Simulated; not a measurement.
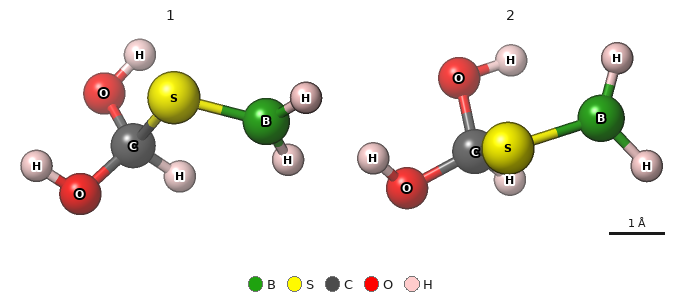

Two geometries of CH₅BO₂S (coarse preliminary run), drawn at one scale. One is the start of a relaxation, the other its converged end. Style: ball-and-stick. Shown at a tilt.

Theory: RKS PBE-D4/def2-SVP. Set-up: force threshold 0.03 eV/Å; at most 200 steps.

Which one is relaxed?

Answer. Structure 1 is the relaxed one. The start comes from a force field. The energy falls by 38.0 kcal/mol in 24 accepted moves (25 points after the start). Largest force component: 4.7 eV/Å at the start, 0.022 eV/Å at the end. The line search rejected the trial step at point 10 of the run, counted from 0. An H atom moves most after the best rigid fit: 1.39 Å. By element the largest moves are H 1.39 Å, S 0.97 Å, O 0.61 Å, B 0.20 Å, C 0.13 Å. Some distances before and after: C–S 1.827 → 1.943 Å, B–S 1.875 → 1.766 Å, H–O 1.061 → 0.976 Å, C–O 1.460 → 1.388 Å. Bond angles that change, for instance: S–C–H 112.2° → 103.6°, B–S–C 94.1° → 102.5°, C–O–H 101.5° → 108.4°. Among other motions, groups turn about B–S by about 90°, C–S by about 45°, C–O by about 30°.

Run time: the run behind this (10 atoms in its input) took 28 s (wall time) on 4 threads of Arm Neoverse V1. Launch command: `dft run in.yaml --threads 4 --pin off --events-out ev --progress --plain --max-ram 10444MiB`. The host was shared with other jobs. The program was a development build.
